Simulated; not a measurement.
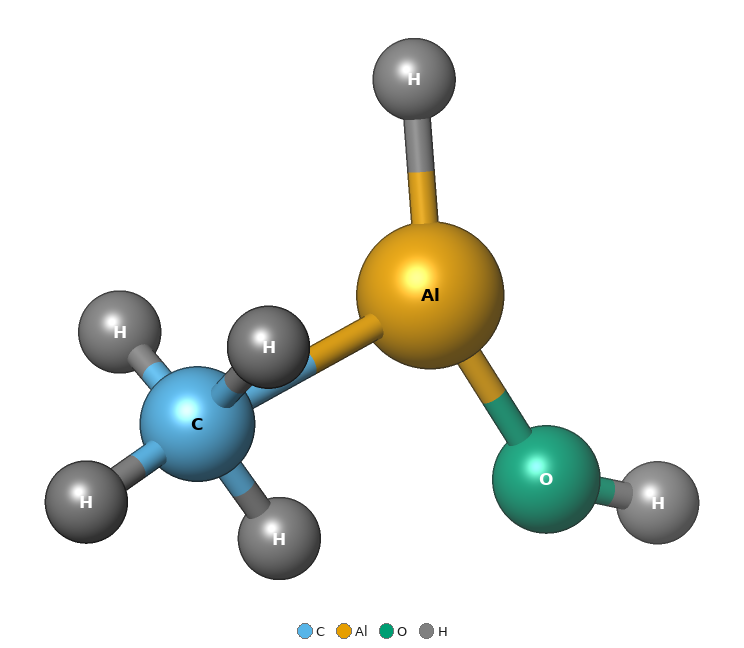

Charge +1, singlet. The geometry was computed by an optimisation with PBE-D4/def2-SVP. No frequency run is at hand to confirm it as a minimum. Properties computed with RKS PBE-D4/def2-SVP.

Give the dispersion correction at this level.

Answer. −9.3 kJ/mol.

Run time: the run behind this (9 atoms in its input) took 19 s of wall time on 2 threads of Arm Neoverse V2. The host was shared, so the time is rough. The program was a development build.
